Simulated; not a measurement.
# Ionisation potential and electron affinity of Ge7H (hydrogen-terminated (111) film, 14 layers), part 2 of 2

Wanted: ionisation potential and electron affinity of Ge7H (hydrogen-terminated (111) film, 14 layers) from density functionals and G0W0.

Density functionals and G0W0, plane waves, PAW, Coulomb interaction cut off across the vacuum. Known limits of the many-body steps: not at the basis limit; coarse mesh for a sheet; no spin-orbit coupling.

So far. Step 2 (PBEsol, 6×6×1 mesh): The gap is direct, at Γ. Step 3 (HSE06, 6×6×1 mesh): The gap stands +0.70 eV against PBEsol.

### 4. G0W0@PBEsol, 678 bands, 6×6×1 mesh

Now the one-shot GW correction: screening in the RPA, then the self-energy of the levels asked for. This step takes PAW set soft_1 files.

This step: G0W0 on PBEsol, plane waves, PAW; PAW set soft_1.

File input.yaml:

```yaml
crystal:
  lattice:
    - [4.000810168, 0.0, 0.0]
    - [-2.000405084, 3.4648032412, 0.0]
    - [0.0, 0.0, 70.1]
  atoms:
    - { symbol: Ge, position: [0.3333333333, 0.6666666667, 0.3548034974] }
    - { symbol: Ge, position: [0.0, 0.0, 0.3659580372] }
    - { symbol: Ge, position: [0.0, 0.0, 0.4008319631] }
    - { symbol: Ge, position: [0.6666666667, 0.3333333333, 0.4125004126] }
    - { symbol: Ge, position: [0.6666666667, 0.3333333333, 0.4474867353] }
    - { symbol: Ge, position: [0.3333333333, 0.6666666667, 0.4591571003] }
    - { symbol: Ge, position: [0.3333333333, 0.6666666667, 0.4941634775] }
    - { symbol: Ge, position: [0.0, 0.0, 0.5058365225] }
    - { symbol: Ge, position: [0.0, 0.0, 0.5408428997] }
    - { symbol: Ge, position: [0.6666666667, 0.3333333333, 0.5525132647] }
    - { symbol: Ge, position: [0.6666666667, 0.3333333333, 0.5874995874] }
    - { symbol: Ge, position: [0.3333333333, 0.6666666667, 0.5991680369] }
    - { symbol: Ge, position: [0.3333333333, 0.6666666667, 0.6340419628] }
    - { symbol: Ge, position: [0.0, 0.0, 0.6451965026] }
    - { symbol: H, position: [0.3333333333, 0.6666666667, 0.3326506623] }
    - { symbol: H, position: [0.0, 0.0, 0.6673493377] }
  periodic: [true, true, false]
kpoints:
  mp_grid: { grid: [6, 6, 1] }
hamiltonian:
  xc: pbesol
  pseudopotentials: { kind: paw, paw: { folder: soft_1 }, xc_functional: pbe }
scf:
  occupations: { method: fixed }
gw:
  n_empty_bands: 579
  ecut_chi: 41
  qp_bands: [v4, c4]
  qp_kpoints: band_edges
  screening: { model: contour_deformation }
```

Run with:

```sh
$ dft run input.yaml --threads 3 --pin off --max-ram 92160MiB --backend cuda --events-out ev --progress --plain --runs-dir out --devices 1 --max-vram 13GiB
```

Numbers of over 12 decimals in the logs are rounded to 6 here.

Log:

```text
GPUs: using 1 of 1 available (devices: 1).
[...]
GPU FFT provider: cuFFT
GPU libraries: cuBLAS 13.8.2, cuFFT 12.4.0, cuSOLVER 12.3.4
Crystal: 16 atoms, lattice volume = 971.728 Å³
Basis set: ecut = 420 eV, 19147 PW (Γ)
Bands: 119, of which v1, the nominal top of the filled ones, is band 99 counted from 1 (98 counted from 0)
Symmetry: 12 space group operations
[...]
k-points: 7 of 36
[...]
3   100     -3.7042   -10.2310    -3.0890   -13.7788  0.7233    -3.1825    -3.2455  root ?
[...]
6   100     -2.5472    -7.8387    -3.6416   -11.8077  0.7211    -2.2011    -2.2198  root
     6   101     -2.5124    -7.8564    -3.6438   -11.8277  0.7206    -2.1665    -2.1849  root
     6   102     -2.5124    -7.8564    -3.6438   -11.8277  0.7206    -2.1665    -2.1849  root
     6   103     -1.8927    -7.7757    -3.8268   -11.9902  0.7770    -1.4291    -1.5050  root
[key lines of the parts left out:]
SCF converged after 12 iterations
Free energy (F): -59579.606264 eV
Fermi energy:    -4.228924 eV
```

Run time: 88 s. Hardware: 1 × NVIDIA H100 80GB HBM3 (shared by 6 runs) with 3 threads of AMD EPYC 7R13 (Zen 3), shared host; peak memory 3.7 GiB; 2.1 min of CPU time.

This step gave:

| Quantity | Value |
| --- | --- |
| bands summed | 678 |
| plane waves in the screening matrix | 565 |
| G0W0 gap on the mesh | 0.8091 eV |
| k of the valence top | 0, 0, 0 |
| k of the conduction bottom | 0, 0, 0 |
| starting gap on the mesh | 0.2285 eV |
| least direct G0W0 gap on the computed points | 0.8091 eV |

The gap on the mesh goes from 0.23 eV to 0.81 eV, a correction of +0.58 eV. The program marks an edge row as in doubt. Between the two edge states, bare exchange in place of the xc potential would open the gap by 4.64 eV, and correlation takes back 4.06 eV.

### 5. G0W0@PBEsol, 1532 bands, 6×6×1 mesh

Bands and screening cutoff are moved together, since each hides the error of the other.

Edit input.yaml of step 4 so:

```diff
@@ -30,5 +30,6 @@
   occupations: { method: fixed }
+  convergence: { dr2_threshold: 1.0e-10 }
 gw:
-  n_empty_bands: 579
-  ecut_chi: 41
+  n_empty_bands: 1433
+  ecut_chi: 75.0
   qp_bands: [v4, c4]
```

Log:

```text
GPUs: using 1 of 1 available (devices: 1).
[...]
GPU FFT provider: cuFFT
GPU libraries: cuBLAS 13.8.2, cuFFT 12.4.0, cuSOLVER 12.3.4
Crystal: 16 atoms, lattice volume = 971.728 Å³
Basis set: ecut = 420 eV, 19147 PW (Γ)
Bands: 119, of which v1, the nominal top of the filled ones, is band 99 counted from 1 (98 counted from 0)
Symmetry: 12 space group operations
[...]
k-points: 7 of 36
[...]
0   103     -3.7306   -10.8591    -3.3845   -14.5946  0.7035    -3.3691    -3.3795  root
[...]
6   100     -2.5473    -7.8387    -3.8165   -11.8077  0.7193    -2.3918    -2.3948  root
     6   101     -2.5125    -7.8564    -3.8195   -11.8277  0.7186    -2.3577    -2.3607  root
     6   102     -2.5125    -7.8564    -3.8195   -11.8277  0.7186    -2.3577    -2.3607  root
     6   103     -1.8927    -7.7757    -4.0052   -11.9903  0.7738    -1.6505    -1.6833  root
[key lines of the parts left out:]
SCF converged after 15 iterations
Free energy (F): -59579.606264 eV
Fermi energy:    -4.228960 eV
```

Wall time 2.3 min (1 × NVIDIA H100 80GB HBM3 (shared by 6 runs) with 3 threads); peak memory 8 GiB; 3.4 min of CPU time.

Numbers from this step:

- bands summed: 1532
- plane waves in the screening matrix: 1401
- G0W0 gap on the mesh: 0.7198 eV
- k of the valence top: 0, 0, 0
- k of the conduction bottom: 0, 0, 0
- starting gap on the mesh: 0.2285 eV
- least direct G0W0 gap on the computed points: 0.7198 eV

Against the run with 6×6×1 mesh, 579 empty bands, screening to 41 eV, PAW set soft_1 files, the gap moves by −0.09 eV.

### 6. Edges on one scale

Energies in eV below the vacuum level of the top face. Times are wall times on 1 × NVIDIA H100 80GB HBM3 (shared by 6 runs) with 3 threads of AMD EPYC 7R13 (Zen 3), shared host, good to a factor of about two.

| level | mesh | ionisation potential | electron affinity | difference | time |
| --- | --- | --- | --- | --- | --- |
| PBEsol | 6×6×1 | 4.23 | 4.00 | 0.23 | 13 s |
| HSE06 | 6×6×1 | 4.57 | 3.65 | 0.93 | 3.2 min |
| G0W0@PBEsol, 678 bands | 6×6×1 | 4.06 | 3.25 | 0.81 | 88 s |
| G0W0@PBEsol, 1532 bands | 6×6×1 | 4.40 | 3.68 | 0.72 | 2.3 min |

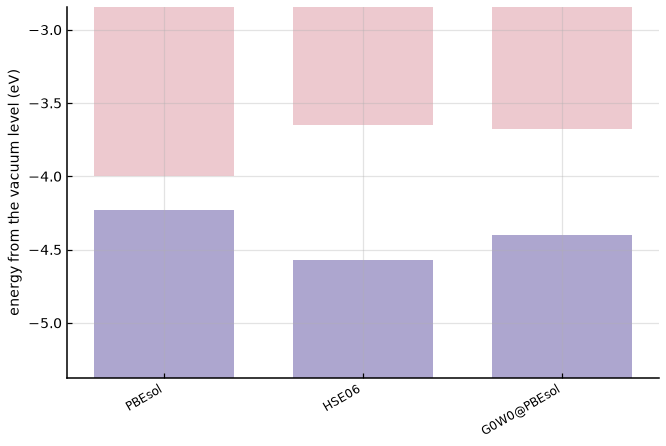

Valence (lower) and conduction (upper) bands against the vacuum level.

### 7. Outcome

| Quantity | Value |
| --- | --- |
| PBEsol | IP 4.23 eV, EA 4.00 eV |
| HSE06 | IP 4.57 eV, EA 3.65 eV |
| G0W0@PBEsol, 1532 bands (short of the band limit) | IP 4.40 eV, EA 3.68 eV |
| estimated G0W0 limit | IP 4.67 eV, EA 4.02 eV |
| known limits | not at the basis limit; coarse mesh for a sheet; no spin-orbit coupling |

What this shows: From 678 to 1532 bands the ionisation potential grows by +0.34 eV while the gap changes by −0.09 eV. A line in one over the bands estimates limits of 4.67 eV and 4.02 eV. Against PBEsol, G0W0 at that limit moves the valence edge by −0.44 eV and the conduction edge by −0.02 eV. Absolute G0W0 levels, the valence edge above all, usually converge more slowly with bands than the gap, and all values hold for this one mesh. In a film the band edges may be surface states, so its gap need not approach the bulk's. At these cutoffs the gaps of films stand short of the band limit, often by tenths of an eV, while the trend with thickness is less touched. The mesh in the plane is coarse for a sheet; gap and any exciton binding can still move on denser ones. The many-body steps are scalar-relativistic: spin-orbit coupling is not in them. The program marks a band-edge row as in doubt, so the gap is less sure than its digits.

[Paths, hosts, dates, memory and timing lines, banners, echoed tables and standing remarks are left out of the program output.]

[Logs are printed without paths, hosts, clocks, repeated set-up lines and the standing remarks that a program may print on its own settings, such as how far it seeks lower states.]

[Runs of the session that timed out or met a known fault of the program may be left out.]

[Cells called generated may have been cut or substituted from an entry of the Crystallography Open Database or the Materials Project.]

[Hosts, paths, dates, database ids (printed as entryN), source tags and the programs' standing remarks are cut or masked in the printed files.]
